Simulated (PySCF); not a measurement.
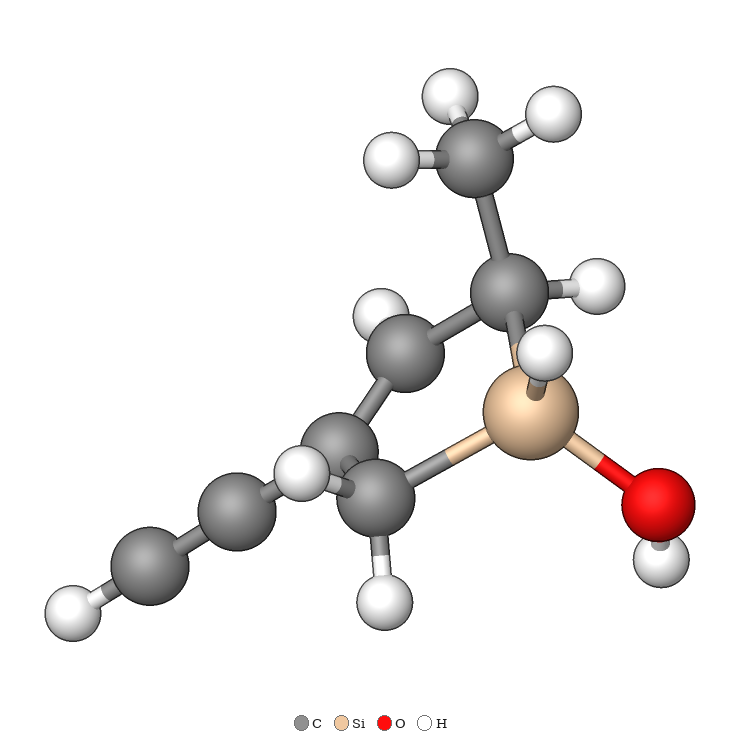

Simulated data, not a measurement (program: PySCF).

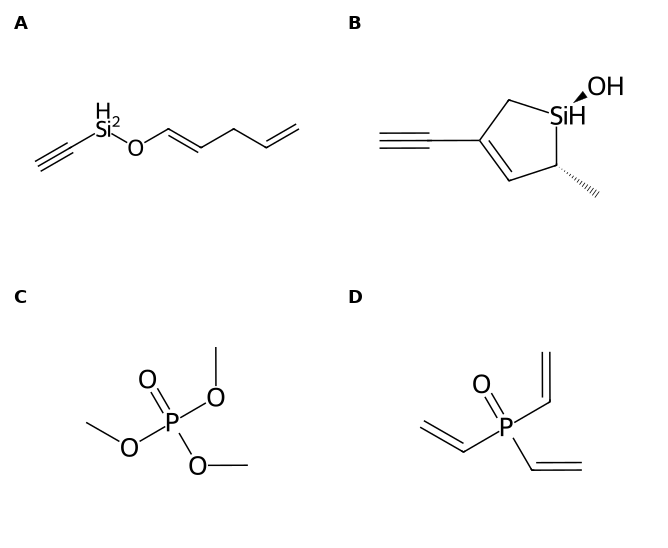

Which structural formula matches the 3D model?

B, `C#CC1=C[C@@H](C)[Si@H](O)C1`.

Timing: 4 timed runs behind this (inputs of 17 to 19 atoms) took 6.5 to 10 min of wall time each, on 1 to 2 threads of Intel Xeon at 2.7 GHz. The hosts were shared, so the times are rough.
